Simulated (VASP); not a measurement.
## Run report: Hf2S, molecular dynamics (part 1 of 8)

System: Hf2S (12 atoms in the cell).
Method: Kohn-Sham DFT of a periodic cell, LDA, DFT+U, VASP PAW LDA potentials, recommended, no spin polarisation (VASP 6.6.1).

The structure was built on a prototype by a generator; it need not be a known phase. It belongs to a series of runs on one base structure; here: atoms moved at random by about 0.1 A.

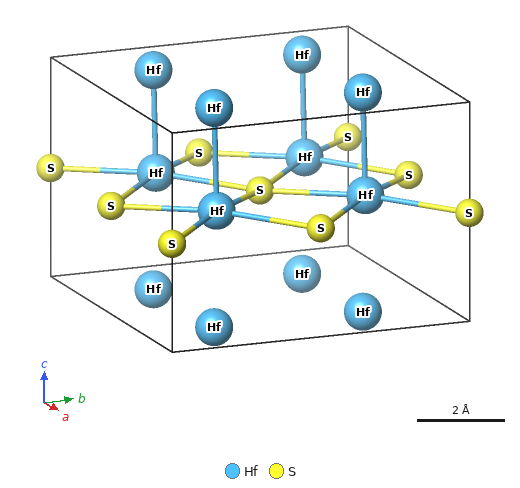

Figure 1. The input geometry (ball-and-stick view of the cell of the calculation, seen slightly off an axis).

### INCAR
```
  PREC = Normal
  ENCUT = 420
  EDIFF = 1E-5
  ISMEAR = -5
  SIGMA = 0.05
  LREAL = Auto
  LASPH = True
  NELM = 100
  ALGO = Fast
  ISIF = 2
  LWAVE = False
  LCHARG = False
  LMAXMIX = 4
  LDAU = True
  LDAUTYPE = 2
  LDAUL = 2 -1
  LDAUU = 2 0
  LDAUJ = 1 0
  LDAUPRINT = 1
  IBRION = 0
  NSW = 40
  POTIM = 3
  TEBEG = 300
  TEEND = 300
  ISYM = 0
  NELMIN = 4
  RANDOM_SEED = 585488 0 0
  MDALGO = 2
  SMASS = 0
```

### KPOINTS
```
Automatic mesh
0
Gamma
  2 2 2
```

### POSCAR
```
Hf2S
1.0
    7.4498174600      0.0000000000      0.0000000000
    0.0000000000      7.4498174600      0.0000000000
    0.0000000000      0.0000000000      5.2570530500
Hf S
8 4
Direct
    0.2477135000      0.2438010000      0.9927630000
    0.2477135000      0.7438010000      0.9927630000
    0.7477135000      0.2438010000      0.9927630000
    0.7477135000      0.7438010000      0.9927630000
    0.2347155000      0.2573045000      0.5177770000
    0.2347155000      0.7573045000      0.5177770000
    0.7347155000      0.2573045000      0.5177770000
    0.7347155000      0.7573045000      0.5177770000
    0.0121755000      0.9940615000      0.4998730000
    0.0121755000      0.4940615000      0.4998730000
    0.5121755000      0.9940615000      0.4998730000
    0.5121755000      0.4940615000      0.4998730000
```

Launched with:
```bash
cat potpaw_LDA.64/Hf_pv/POTCAR potpaw_LDA.64/S/POTCAR > POTCAR
mpirun -np 1 vasp_std > vasp.out
```

### OSZICAR
```
N       E                     dE             d eps       ncg     rms          rms(c)
DAV:   1     0.519951849695E+03    0.51995E+03   -0.49291E+04  1120   0.131E+03
DAV:   2    -0.494132568999E+02   -0.56937E+03   -0.55499E+03  1216   0.344E+02
DAV:   3    -0.940360141791E+02   -0.44623E+02   -0.42753E+02  1320   0.640E+01
DAV:   4    -0.960981404125E+02   -0.20621E+01   -0.18758E+01  1272   0.126E+01
DAV:   5    -0.962006634166E+02   -0.10252E+00   -0.10541E+00  1256   0.226E+00    0.907E+01
RMM:   6    -0.916827926861E+02    0.45179E+01   -0.11577E+01  1141   0.774E+00    0.579E+01
RMM:   7    -0.914008108194E+02    0.28198E+00   -0.77807E+00  1257   0.789E+00    0.722E+00
RMM:   8    -0.913689305494E+02    0.31880E-01   -0.11349E+00  1212   0.312E+00    0.605E+00
RMM:   9    -0.913634342995E+02    0.54962E-02   -0.39574E-01  1328   0.132E+00    0.400E+00
RMM:  10    -0.913430705753E+02    0.20364E-01   -0.10845E-01  1192   0.784E-01    0.180E+00
RMM:  11    -0.913451020859E+02   -0.20315E-02   -0.59346E-02  1307   0.397E-01    0.116E+00
RMM:  12    -0.913437896258E+02    0.13125E-02   -0.21244E-02  1227   0.230E-01    0.630E-01
RMM:  13    -0.913450121157E+02   -0.12225E-02   -0.13671E-02  1317   0.127E-01    0.362E-01
RMM:  14    -0.913456925886E+02   -0.68047E-03   -0.51842E-03  1239   0.843E-02    0.282E-01
RMM:  15    -0.913462215041E+02   -0.52892E-03   -0.39161E-03  1146   0.578E-02    0.262E-01
RMM:  16    -0.913463441702E+02   -0.12267E-03   -0.14059E-03  1063   0.415E-02    0.266E-01
RMM:  17    -0.913464602419E+02   -0.11607E-03   -0.11498E-03  1023   0.324E-02    0.186E-01
RMM:  18    -0.913464711211E+02   -0.10879E-04   -0.15001E-04   925   0.220E-02    0.135E-01
RMM:  19    -0.913465163209E+02   -0.45200E-04   -0.14174E-04   747   0.143E-02    0.136E-01
RMM:  20    -0.913465118886E+02    0.44323E-05    0.16802E-04   713   0.125E-02    0.167E-01
RMM:  21    -0.913465010777E+02    0.10811E-04    0.10448E-04   747   0.114E-02    0.139E-01
RMM:  22    -0.913465378857E+02   -0.36808E-04    0.24276E-04   680   0.890E-03    0.135E-01
RMM:  23    -0.913465404330E+02   -0.25474E-05    0.20682E-04   602   0.722E-03    0.172E-01
RMM:  24    -0.913465330866E+02    0.73464E-05    0.24218E-04   523   0.588E-03    0.115E-01
RMM:  25    -0.913465005989E+02    0.32488E-04    0.22966E-04   652   0.666E-03    0.122E-01
RMM:  26    -0.913464894214E+02    0.11177E-04    0.21102E-04   448   0.528E-03    0.119E-01
RMM:  27    -0.913464822292E+02    0.71922E-05    0.20406E-04   438   0.443E-03    0.117E-01
RMM:  28    -0.913464690769E+02    0.13152E-04    0.18458E-04   319   0.351E-03    0.116E-01
RMM:  29    -0.913464658771E+02    0.31998E-05    0.17664E-04   330   0.337E-03    0.119E-01
RMM:  30    -0.913464746583E+02   -0.87812E-05    0.15238E-04   432   0.366E-03    0.144E-01
RMM:  31    -0.913464622996E+02    0.12359E-04    0.17994E-04   437   0.353E-03    0.164E-01
RMM:  32    -0.913464529060E+02    0.93936E-05    0.13348E-04   247   0.257E-03    0.164E-01
RMM:  33    -0.913464398623E+02    0.13044E-04    0.12813E-04   297   0.268E-03    0.149E-01
RMM:  34    -0.913464285748E+02    0.11287E-04    0.11033E-04   322   0.286E-03    0.169E-01
RMM:  35    -0.913464212886E+02    0.72861E-05    0.10826E-04   316   0.286E-03    0.172E-01
RMM:  36    -0.913464206839E+02    0.60473E-06    0.95368E-05   250   0.253E-03
      1 T=   293. E= -.90929963E+02 F= -.91346421E+02 E0= -.91346421E+02  EK= 0.41646E+00 SP= 0.00E+00 SK= 0.00E+00
       N       E                     dE             d eps       ncg     rms          rms(c)
DAV:   1    -0.913081699603E+02    0.38251E-01   -0.19348E+00  1064   0.551E+00    0.159E+00
RMM:   2    -0.913163238244E+02   -0.81539E-02   -0.93563E-02  1220   0.121E+00    0.695E-01
RMM:   3    -0.913184662020E+02   -0.21424E-02   -0.23877E-02  1393   0.532E-01    0.563E-01
RMM:   4    -0.913186383378E+02   -0.17214E-03   -0.36273E-03  1379   0.178E-01    0.392E-01
RMM:   5    -0.913186657291E+02   -0.27391E-04   -0.11774E-03  1234   0.911E-02    0.220E-01
RMM:   6    -0.913186270180E+02    0.38711E-04   -0.74702E-04  1154   0.608E-02    0.256E-01
RMM:   7    -0.913186900483E+02   -0.63030E-04   -0.24788E-04   981   0.413E-02    0.664E-02
RMM:   8    -0.913186881570E+02    0.18913E-05   -0.10085E-04   924   0.219E-02    0.252E-02
RMM:   9    -0.913186754344E+02    0.12723E-04   -0.68590E-06   760   0.126E-02    0.293E-02
RMM:  10    -0.913186738055E+02    0.16288E-05    0.21878E-05   553   0.731E-03
      2 T=   279. E= -.90921906E+02 F= -.91318674E+02 E0= -.91318674E+02  EK= 0.39698E+00 SP= -.22E-03 SK= 0.94E-05
       N       E                     dE             d eps       ncg     rms          rms(c)
DAV:   1    -0.913183787701E+02    0.29666E-03   -0.95714E-02  1160   0.224E+00    0.648E-01
RMM:   2    -0.913212946216E+02   -0.29159E-02   -0.30804E-02  1107   0.624E-01    0.352E-01
RMM:   3    -0.913214108193E+02   -0.11620E-03   -0.64037E-03  1381   0.275E-01    0.234E-01
RMM:   4    -0.913214781497E+02   -0.67330E-04   -0.11257E-03  1310   0.941E-02    0.277E-01
RMM:   5    -0.913212116439E+02    0.26651E-03   -0.31218E-04  1149   0.521E-02    0.129E-01
RMM:   6    -0.913211543451E+02    0.57299E-04   -0.22231E-04  1062   0.350E-02    0.113E-01
RMM:   7    -0.913211720891E+02   -0.17744E-04   -0.60479E-05   910   0.200E-02    0.434E-02
RMM:   8    -0.913211812625E+02   -0.91734E-05   -0.16189E-05   682   0.102E-02
      3 T=   281. E= -.90923244E+02 F= -.91321181E+02 E0= -.91321181E+02  EK= 0.39893E+00 SP= -.11E-02 SK= 0.73E-04
       N       E                     dE             d eps       ncg     rms          rms(c)
DAV:   1    -0.913531796214E+02   -0.32008E-01   -0.12079E-02  1496   0.202E+00    0.354E-01
RMM:   2    -0.913528941887E+02    0.28543E-03   -0.47028E-03  1102   0.236E-01    0.394E-01
RMM:   3    -0.913529119773E+02   -0.17789E-04   -0.51195E-04  1249   0.890E-02    0.203E-01
RMM:   4    -0.913529776713E+02   -0.65694E-04   -0.19876E-04  1138   0.451E-02    0.149E-01
RMM:   5    -0.913529476047E+02    0.30067E-04   -0.56766E-05  1039   0.279E-02    0.120E-01
RMM:   6    -0.913529838153E+02   -0.36211E-04    0.18866E-05   772   0.158E-02    0.408E-02
RMM:   7    -0.913529739909E+02    0.98244E-05    0.47266E-05   665   0.822E-03
      4 T=   304. E= -.90923660E+02 F= -.91352974E+02 E0= -.91352974E+02  EK= 0.43167E+00 SP= -.25E-02 SK= 0.12E-03
       N       E                     dE             d eps       ncg     rms          rms(c)
DAV:   1    -0.914109188262E+02   -0.57935E-01   -0.14400E-02  1458   0.204E+00    0.234E-01
RMM:   2    -0.914115685203E+02   -0.64969E-03   -0.33382E-03  1082   0.197E-01    0.292E-01
RMM:   3    -0.914114130473E+02    0.15547E-03   -0.39569E-04  1185   0.722E-02    0.142E-01
RMM:   4    -0.914115225417E+02   -0.10949E-03   -0.92696E-05  1123   0.322E-02    0.837E-02
RMM:   5    -0.914115363430E+02   -0.13801E-04   -0.87132E-06   810   0.173E-02    0.587E-02
RMM:   6    -0.914115566086E+02   -0.20266E-04    0.12628E-05   701   0.106E-02    0.435E-02
RMM:   7    -0.914115357839E+02    0.20825E-04    0.20150E-05   645   0.626E-03    0.134E-02
RMM:   8    -0.914115378210E+02   -0.20371E-05    0.19489E-05   434   0.408E-03
      5 T=   346. E= -.90923383E+02 F= -.91411538E+02 E0= -.91411538E+02  EK= 0.49178E+00 SP= -.37E-02 SK= 0.28E-04
       N       E                     dE             d eps       ncg     rms          rms(c)
DAV:   1    -0.914921844089E+02   -0.80649E-01   -0.19343E-02  1378   0.212E+00    0.407E-01
RMM:   2    -0.914918492967E+02    0.33511E-03   -0.36123E-03  1096   0.202E-01    0.278E-01
RMM:   3    -0.914923127650E+02   -0.46347E-03   -0.74254E-04  1191   0.803E-02    0.316E-01
RMM:   4    -0.914921065261E+02    0.20624E-03   -0.16085E-04  1107   0.386E-02    0.906E-02
RMM:   5    -0.914921256006E+02   -0.19074E-04   -0.70402E-05  1013   0.229E-02    0.705E-02
RMM:   6    -0.914921247826E+02    0.81802E-06   -0.50954E-06   724   0.119E-02
      6 T=   404. E= -.90921199E+02 F= -.91492125E+02 E0= -.91492125E+02  EK= 0.57390E+00 SP= -.31E-02 SK= 0.16E-03
       N       E                     dE             d eps       ncg     rms          rms(c)
DAV:   1    -0.915889373369E+02   -0.96812E-01   -0.17447E-02  1440   0.225E+00    0.337E-01
RMM:   2    -0.915889807834E+02   -0.43447E-04   -0.38740E-03  1060   0.216E-01    0.216E-01
RMM:   3    -0.915888902328E+02    0.90551E-04   -0.69104E-04  1221   0.790E-02    0.196E-01
RMM:   4    -0.915892096042E+02   -0.31937E-03   -0.15277E-04  1087   0.357E-02    0.995E-02
RMM:   5    -0.915892117636E+02   -0.21594E-05   -0.81103E-05   973   0.219E-02
      7 T=   470. E= -.90917824E+02 F= -.91589212E+02 E0= -.91589212E+02  EK= 0.66815E+00 SP= 0.11E-02 SK= 0.21E-02
       N       E                     dE             d eps       ncg     rms          rms(c)
DAV:   1    -0.916942703534E+02   -0.10506E+00   -0.19001E-02  1476   0.242E+00    0.473E-01
RMM:   2    -0.916948493635E+02   -0.57901E-03   -0.51681E-03  1088   0.240E-01    0.342E-01
RMM:   3    -0.916949511755E+02   -0.10181E-03   -0.82520E-04  1153   0.921E-02    0.232E-01
RMM:   4    -0.916951719690E+02   -0.22079E-03   -0.25439E-04  1217   0.445E-02    0.882E-02
RMM:   5    -0.916951840769E+02   -0.12108E-04   -0.10637E-04  1012   0.235E-02    0.690E-02
RMM:   6    -0.916951034904E+02    0.80586E-04   -0.22242E-05   739   0.128E-02    0.273E-02
RMM:   7    -0.916950882689E+02    0.15222E-04   -0.13899E-06   659   0.729E-03    0.154E-02
RMM:   8    -0.916950735968E+02    0.14672E-04    0.10219E-07   425   0.421E-03    0.129E-02
RMM:   9    -0.916950900440E+02   -0.16447E-04    0.70731E-06   286   0.319E-03    0.409E-03
RMM:  10    -0.916950982213E+02   -0.81772E-05    0.52758E-06   280   0.329E-03
      8 T=   536. E= -.90913011E+02 F= -.91695098E+02 E0= -.91695098E+02  EK= 0.76151E+00 SP= 0.11E-01 SK= 0.92E-02
       N       E                     dE             d eps       ncg     rms          rms(c)
DAV:   1    -0.918011166167E+02   -0.10603E+00   -0.18805E-02  1488   0.257E+00    0.322E-01
RMM:   2    -0.918013925886E+02   -0.27597E-03   -0.41875E-03  1041   0.232E-01    0.241E-01
RMM:   3    -0.918013147249E+02    0.77864E-04   -0.65885E-04  1204   0.819E-02    0.174E-01
RMM:   4    -0.918016070194E+02   -0.29229E-03   -0.20371E-04  1138   0.385E-02    0.123E-01
RMM:   5    -0.918014945455E+02    0.11247E-03   -0.67309E-05   955   0.217E-02    0.471E-02
RMM:   6    -0.918014851121E+02    0.94334E-05   -0.62751E-06   680   0.109E-02
      9 T=   591. E= -.90905508E+02 F= -.91801485E+02 E0= -.91801485E+02  EK= 0.84013E+00 SP= 0.30E-01 SK= 0.26E-01
       N       E                     dE             d eps       ncg     rms          rms(c)
DAV:   1    -0.919019100094E+02   -0.10042E+00   -0.19300E-02  1512   0.270E+00    0.200E-01
RMM:   2    -0.919020594884E+02   -0.14948E-03   -0.42367E-03  1020   0.234E-01    0.185E-01
RMM:   3    -0.919022685107E+02   -0.20902E-03   -0.75565E-04  1206   0.819E-02    0.106E-01
RMM:   4    -0.919023702726E+02   -0.10176E-03   -0.15320E-04  1039   0.337E-02    0.496E-02
RMM:   5    -0.919024899075E+02   -0.11963E-03   -0.54314E-05   830   0.177E-02    0.638E-02
RMM:   6    -0.919024635499E+02    0.26358E-04   -0.13366E-05   686   0.102E-02    0.200E-02
RMM:   7    -0.919024642550E+02   -0.70512E-06   -0.27849E-07   549   0.593E-03
     10 T=   627. E= -.90895679E+02 F= -.91902464E+02 E0= -.91902464E+02  EK= 0.89173E+00 SP= 0.59E-01 SK= 0.56E-01
       N       E                     dE             d eps       ncg     rms          rms(c)
DAV:   1    -0.919926826871E+02   -0.90219E-01   -0.21725E-02  1504   0.279E+00    0.245E-01
RMM:   2    -0.919931286127E+02   -0.44593E-03   -0.41202E-03  1046   0.225E-01    0.234E-01
RMM:   3    -0.919930122665E+02    0.11635E-03   -0.72798E-04  1194   0.812E-02    0.121E-01
RMM:   4    -0.919932517442E+02   -0.23948E-03   -0.16038E-04  1054   0.347E-02    0.826E-02
RMM:   5    -0.919931870222E+02    0.64722E-04   -0.56189E-05   829   0.184E-02    0.409E-02
RMM:   6    -0.919932107658E+02   -0.23744E-04   -0.15705E-05   688   0.101E-02    0.260E-02
RMM:   7    -0.919931906802E+02    0.20086E-04   -0.18613E-06   535   0.568E-03    0.824E-03
RMM:   8    -0.919931721274E+02    0.18553E-04    0.13074E-06   396   0.412E-03    0.294E-03
RMM:   9    -0.919931702637E+02    0.18638E-05    0.37069E-06   283   0.345E-03
     11 T=   640. E= -.90882146E+02 F= -.91993170E+02 E0= -.91993170E+02  EK= 0.90979E+00 SP= 0.99E-01 SK= 0.10E+00
       N       E                     dE             d eps       ncg     rms          rms(c)
DAV:   1    -0.920715631090E+02   -0.78391E-01   -0.26193E-02  1464   0.282E+00    0.352E-01
RMM:   2    -0.920714395671E+02    0.12354E-03   -0.41786E-03  1095   0.215E-01    0.373E-01
RMM:   3    -0.920718238846E+02   -0.38432E-03   -0.72356E-04  1150   0.814E-02    0.173E-01
RMM:   4    -0.920717457433E+02    0.78141E-04   -0.18268E-04  1090   0.373E-02    0.881E-02
RMM:   5    -0.920718381290E+02   -0.92386E-04   -0.87334E-05   891   0.204E-02    0.604E-02
RMM:   6    -0.920717723622E+02    0.65767E-04   -0.21015E-05   702   0.105E-02    0.243E-02
RMM:   7    -0.920717676174E+02    0.47449E-05   -0.63709E-06   557   0.594E-03
     12 T=   629. E= -.90864921E+02 F= -.92071768E+02 E0= -.92071768E+02  EK= 0.89386E+00 SP= 0.15E+00 SK= 0.16E+00
       N       E                     dE             d eps       ncg     rms          rms(c)
DAV:   1    -0.921374756563E+02   -0.65703E-01   -0.22450E-02  1504   0.281E+00    0.442E-01
RMM:   2    -0.921390072621E+02   -0.15316E-02   -0.54506E-03  1143   0.230E-01    0.549E-01
RMM:   3    -0.921379123251E+02    0.10949E-02   -0.90700E-04  1115   0.933E-02    0.201E-01
RMM:   4    -0.921381431093E+02   -0.23078E-03   -0.33013E-04  1233   0.452E-02    0.144E-01
RMM:   5    -0.921380245992E+02    0.11851E-03   -0.11262E-04   976   0.237E-02    0.618E-02
RMM:   6    -0.921381123113E+02   -0.87712E-04   -0.36710E-05   726   0.129E-02    0.362E-02
RMM:   7    -0.921380977765E+02    0.14535E-04   -0.12711E-05   660   0.727E-03    0.259E-02
RMM:   8    -0.921380945851E+02    0.31914E-05   -0.55784E-06   425   0.442E-03
     13 T=   597. E= -.90844448E+02 F= -.92138095E+02 E0= -.92138095E+02  EK= 0.84903E+00 SP= 0.22E+00 SK= 0.23E+00
       N       E                     dE             d eps       ncg     rms          rms(c)
DAV:   1    -0.921940752754E+02   -0.55977E-01   -0.18307E-02  1432   0.278E+00    0.161E-01
RMM:   2    -0.921941375135E+02   -0.62238E-04   -0.38223E-03  1068   0.210E-01    0.230E-01
RMM:   3    -0.921943749337E+02   -0.23742E-03   -0.69313E-04  1195   0.770E-02    0.785E-02
RMM:   4    -0.921942781674E+02    0.96766E-04   -0.14444E-04   990   0.314E-02    0.627E-02
RMM:   5    -0.921943328492E+02   -0.54682E-04   -0.58015E-05   748   0.165E-02    0.483E-02
RMM:   6    -0.921943045709E+02    0.28278E-04   -0.20193E-05   665   0.100E-02    0.114E-02
RMM:   7    -0.921943280114E+02   -0.23441E-04   -0.75372E-06   532   0.562E-03    0.149E-02
RMM:   8    -0.921943211697E+02    0.68417E-05   -0.23719E-06   358   0.387E-03
     14 T=   552. E= -.90821661E+02 F= -.92194321E+02 E0= -.92194321E+02  EK= 0.78480E+00 SP= 0.29E+00 SK= 0.30E+00
       N       E                     dE             d eps       ncg     rms          rms(c)
DAV:   1    -0.922432368136E+02   -0.48909E-01   -0.17285E-02  1428   0.269E+00    0.104E-01
RMM:   2    -0.922435166431E+02   -0.27983E-03   -0.33412E-03  1033   0.203E-01    0.623E-02
RMM:   3    -0.922436464706E+02   -0.12983E-03   -0.60721E-04  1208   0.723E-02    0.619E-02
RMM:   4    -0.922435713190E+02    0.75152E-04   -0.12358E-04   931   0.287E-02    0.406E-02
RMM:   5    -0.922435460069E+02    0.25312E-04   -0.41708E-05   723   0.150E-02    0.288E-02
RMM:   6    -0.922435497600E+02   -0.37531E-05   -0.18187E-05   652   0.938E-03
     15 T=   501. E= -.90797487E+02 F= -.92243550E+02 E0= -.92243550E+02  EK= 0.71169E+00 SP= 0.37E+00 SK= 0.36E+00
       N       E                     dE             d eps       ncg     rms          rms(c)
DAV:   1    -0.922898729158E+02   -0.46327E-01   -0.14376E-02  1404   0.259E+00    0.129E-01
RMM:   2    -0.922897386114E+02    0.13430E-03   -0.29382E-03  1063   0.188E-01    0.129E-01
RMM:   3    -0.922901956397E+02   -0.45703E-03   -0.49380E-04  1195   0.671E-02    0.805E-02
RMM:   4    -0.922900157220E+02    0.17992E-03   -0.10272E-04   921   0.269E-02    0.408E-02
RMM:   5    -0.922900100231E+02    0.56988E-05   -0.41165E-05   711   0.144E-02
     16 T=   450. E= -.90772967E+02 F= -.92290010E+02 E0= -.92290010E+02  EK= 0.63955E+00 SP= 0.46E+00 SK= 0.41E+00
       N       E                     dE             d eps       ncg     rms          rms(c)
DAV:   1    -0.923366102893E+02   -0.46595E-01   -0.14028E-02  1354   0.248E+00    0.978E-02
RMM:   2    -0.923370611286E+02   -0.45084E-03   -0.28256E-03  1064   0.181E-01    0.190E-01
RMM:   3    -0.923369981325E+02    0.62996E-04   -0.50334E-04  1184   0.668E-02    0.917E-02
RMM:   4    -0.923369251636E+02    0.72969E-04   -0.10533E-04   902   0.271E-02    0.881E-02
RMM:   5    -0.923369437462E+02   -0.18583E-04   -0.38213E-05   713   0.139E-02    0.593E-02
RMM:   6    -0.923369268094E+02    0.16937E-04   -0.20885E-05   663   0.107E-02    0.153E-02
RMM:   7    -0.923368813152E+02    0.45494E-04   -0.84525E-06   537   0.585E-03    0.164E-02
RMM:   8    -0.923369343654E+02   -0.53050E-04   -0.37771E-06   367   0.392E-03    0.100E-02
RMM:   9    -0.923369261885E+02    0.81770E-05   -0.11291E-06   361   0.374E-03
     17 T=   405. E= -.90748270E+02 F= -.92336926E+02 E0= -.92336926E+02  EK= 0.57518E+00 SP= 0.56E+00 SK= 0.45E+00
       N       E                     dE             d eps       ncg     rms          rms(c)
DAV:   1    -0.923867560584E+02   -0.49822E-01   -0.13087E-02  1376   0.238E+00    0.829E-02
RMM:   2    -0.923870198338E+02   -0.26378E-03   -0.25028E-03  1055   0.168E-01    0.968E-02
RMM:   3    -0.923869846332E+02    0.35201E-04   -0.40370E-04  1154   0.596E-02    0.393E-02
RMM:   4    -0.923870092220E+02   -0.24589E-04   -0.71462E-05   828   0.232E-02    0.384E-02
RMM:   5    -0.923869402182E+02    0.69004E-04   -0.30897E-05   688   0.121E-02    0.279E-02
RMM:   6    -0.923869106661E+02    0.29552E-04   -0.16178E-05   647   0.984E-03    0.976E-03
```

The LDA+U dynamics run behind this (12 atoms in its input) took 16 min of wall time on one MPI rank of Intel Xeon Platinum 8488C (Sapphire Rapids). The host was shared with other jobs.
